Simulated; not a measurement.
The compound is FeO2 (1T sheet).

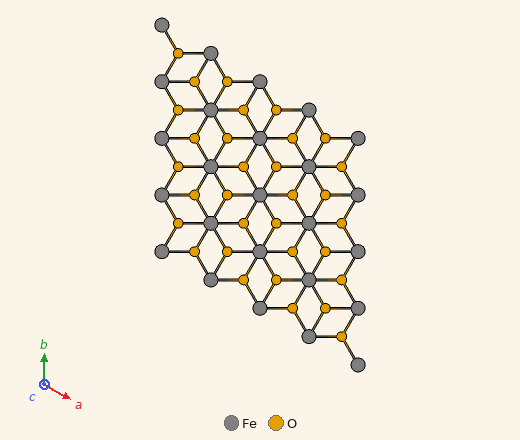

The structure (iron grey, oxygen orange). 4×4×1 cells are drawn. Some periodic images of atoms are drawn too.

The cell holds 3 atoms: 1 Fe and 2 O. Its edges and angles: a = 2.816 Å, b = 2.816 Å, c = 28.557 Å, α = 90.0°, β = 90.0°, γ = 120.0°. Vacuum lies along c.

```xyz
3
Lattice="0.0000 1.9911 1.9911 1.9911 -1.9911 0.0000 16.4876 16.4876 -16.4876" Properties=species:S:1:pos:R:3
Fe    5.3055    5.3055   -5.3055
O     7.1694    5.1783   -5.1783
O     5.4327    5.4327   -3.4416
```

The structure was relaxed with PBE. The structure was generated from a model, not taken from a measurement. The runs that relaxed it are not among those shown. The program's search for lower electronic states was switched off, so nothing shows that the state found is the lowest. PAW set soft_2, made with PBE.

A constrained-RPA run (non-magnetic PBE; Fe t2g + anion p, bands v8 to c1, 6×6×1 mesh, medium accuracy) builds 9 functions on bands 7.5 eV wide, with 16.0 electrons in the window. The bare on-site interaction is 23.6 eV and the bare J 0.89 eV.

What U and J survive the screening?

On the Fe t2g shell, U = 5.68 eV (24 % of the bare value), U′ = 4.29 eV, J = 0.68 eV.

The parent state is non-magnetic and the interaction static (zero frequency); U depends on the window and the orbitals, so it belongs to this model alone. A window that holds the anion p bands defines a model with explicit ligands; its U belongs to that model and is not the U of DFT+U.

The run (SCF and constrained RPA, PBE, FeO2, 3 atoms, k-mesh 12×12×1, cutoff 420 eV, screening k-mesh 6×6×1) took 4.4 min on 4 threads of Arm Neoverse V1, shared host.

[Paths, hosts, dates, memory and timing lines, banners, echoed tables and standing remarks are left out of the program output.]

[Logs are printed without paths, hosts, clocks, repeated set-up lines and the standing remarks that a program may print on its own settings, such as how far it seeks lower states.]

[Runs of the session that timed out or met a known fault of the program may be left out.]

[Hosts, paths, dates, database ids (printed as entryN), source tags and the programs' standing remarks are cut or masked in the printed files.]
